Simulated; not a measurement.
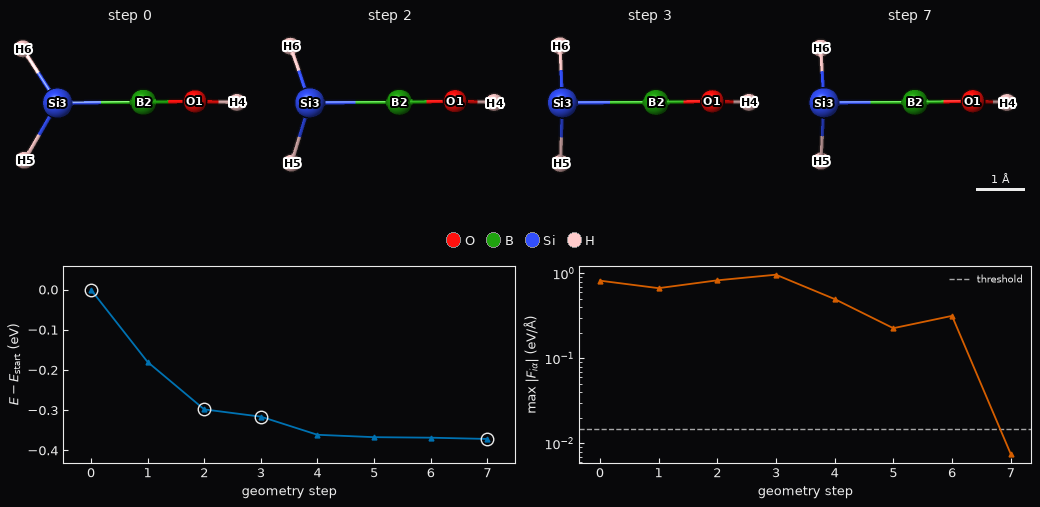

Frames of a relaxation of BSiH₃O, marked on the history of the run. The picture is a ball-and-stick view, seen at a tilt.

The run was meant to prepare an end point of a later path (torsion) calculation, from a guessed geometry; whether the relaxed structure still is that end point isn't judged here.

All numbers below come from an electronic-structure code, RKS PBE/cc-pVDZ.

Input file:
```yaml
crystal:
  periodic: [false, false, false]
  atoms:
    - { symbol: O, position_ang: [0.40204, -1.92297, 0.14831] }
    - { symbol: B, position_ang: [0.43317, -0.61833, 0.23312] }
    - { symbol: Si, position_ang: [1.14563, 0.99184, 0.74567] }
    - { symbol: H, position_ang: [-0.31113, -2.41273, -0.27588] }
    - { symbol: H, position_ang: [0.56151, 1.77491, 1.83271] }
    - { symbol: H, position_ang: [1.73478, 1.93152, -0.20548] }
basis:
  gaussian: { orbitals: cc-pVDZ }
hamiltonian:
  xc: pbe
relax:
  f_tol: 0.015
  max_steps: 40
output:
  orbitals: {}
```

Command:
```bash
dft run input.yaml --threads 1 --pin off --max-ram 2048MiB --backend cpu --events-out ev --progress --plain --runs-dir out
```

Q: Describe the path.

A: The energy falls by 0.371 eV in 7 geometry steps. Largest force component: 0.82 eV/Å at the start, 0.0075 eV/Å at the end. The atom that moves furthest after the best rigid fit is Si3 (0.45 Å). By element the largest moves are Si 0.45 Å, H 0.40 Å, B 0.28 Å, O 0.05 Å. Some distances before and after: B2–Si3 1.834 → 1.927 Å, Si3–H5 1.462 → 1.532 Å, O1–H4 0.964 → 0.980 Å, O1–B2 1.308 → 1.318 Å. Bond angles that change, for instance: B2–Si3–H6 122.6° → 95.0°, B2–Si3–H5 121.5° → 95.0°, B2–O1–H4 123.6° → 115.7°. The run took 24 s on 1 thread of AMD EPYC (Zen 3), on a shared host, peak memory 0.14 GiB. From step 0 to 2: Si3 moves most (0.30 Å), energy −0.298 eV. From step 2 to 3: H6 moves most (0.20 Å), energy −0.018 eV. From step 3 to 7: B2 moves most (0.08 Å), energy −0.055 eV.

```csv
step,"E − E(0), eV","largest force component, eV/Å"
0,0.0000,0.8234
1,-0.1798,0.6717
2,-0.2978,0.8304
3,-0.3159,0.9670
4,-0.3610,0.5001
5,-0.3669,0.2271
6,-0.3682,0.3172
7,-0.3713,0.0075
```
